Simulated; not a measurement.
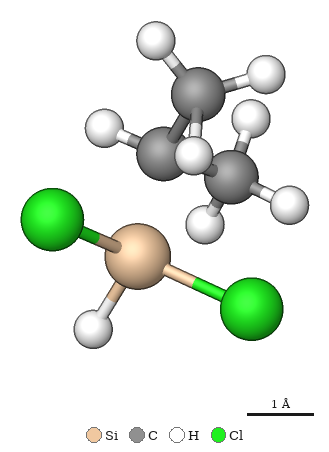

Starting structure of C3H8Cl2Si. Style: ball-and-stick. Shown from a free direction.

The reaction that was planned forms Si1–H5 and breaks Si1–C2, C4–H5 (atoms numbered from 1 in input order).

Computed with RKS PBE0-D4/def2-SVP.

Input file:
```yaml
crystal:
  periodic: [false, false, false]
  atoms:
    - {symbol: Si, position_ang: [0.289700, -0.722000, 1.481200]}
    - {symbol: C, position_ang: [-0.526500, -0.197900, -0.452600]}
    - {symbol: C, position_ang: [0.407500, -0.440700, -1.617200]}
    - {symbol: C, position_ang: [-0.618200, 1.266900, -0.026300]}
    - {symbol: H, position_ang: [0.008000, 1.120400, 1.198500]}
    - {symbol: Cl, position_ang: [-0.951100, -0.270100, 3.016400]}
    - {symbol: Cl, position_ang: [2.180100, -0.026000, 1.658700]}
    - {symbol: H, position_ang: [0.431700, -2.176500, 1.562800]}
    - {symbol: H, position_ang: [-1.500800, -0.640400, -0.640200]}
    - {symbol: H, position_ang: [0.021000, 0.032500, -2.520900]}
    - {symbol: H, position_ang: [1.394100, -0.032300, -1.411400]}
    - {symbol: H, position_ang: [0.511700, -1.506100, -1.807100]}
    - {symbol: H, position_ang: [-0.033900, 1.958300, -0.616300]}
    - {symbol: H, position_ang: [-1.613300, 1.634000, 0.174600]}
basis:
  gaussian: {orbitals: def2-SVP}
hamiltonian: {xc: pbe0, dispersion: d4}
relax: {f_tol: 0.08, max_steps: 120, escape_saddle: false, constraints: [{distance: [0, 4]}, {distance: [0, 1]}, {distance: [3, 4]}]}
```

**Predict the outcome.**

The largest moves after the best rigid fit, 0.13 Å, are those of Cl7 and H8. Largest moves by element: H 0.13 Å, Cl 0.13 Å, Si 0.07 Å, C 0.06 Å. Some distances before and after: Si1–C4 2.656 → 2.580 Å, Si1–Cl7 2.022 → 2.074 Å, Si1–Cl6 2.025 → 2.071 Å, Si1–H8 1.464 → 1.493 Å. Among the angles between lasting bonds that change: C2–C4–H5 96.8° → 101.7°, H5–C4–H14 106.8° → 104.0°, C3–C2–C4 113.9° → 116.5°. The optimiser took 5 steps.

The structure at the end:

```xyz
14

Si    0.2569   -0.7427    1.4286
C    -0.5453   -0.1938   -0.5042
C     0.4052   -0.4602   -1.6456
C    -0.6005    1.2378    0.0140
H     0.0365    1.1196    1.2363
Cl   -1.0161   -0.2276    2.9783
Cl    2.1470    0.0892    1.6156
H     0.5027   -2.1960    1.6680
H    -1.5360   -0.6457   -0.6524
H     0.0783    0.0680   -2.5591
H     1.4251   -0.1134   -1.4162
H     0.4593   -1.5331   -1.8847
H    -0.0163    1.9796   -0.5483
H    -1.5968    1.6184    0.2700
```

After the run, drawn alike:

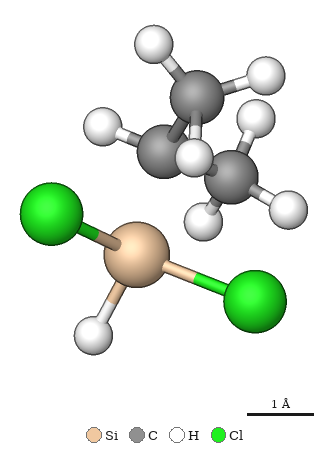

Run time: the PBE0-D4/def2-SVP run behind this (14 atoms in its input) took 23 s of wall time on one NVIDIA H100 GPU, with 2 threads (processor not recorded). The GPU was shared, and the program was a development build.
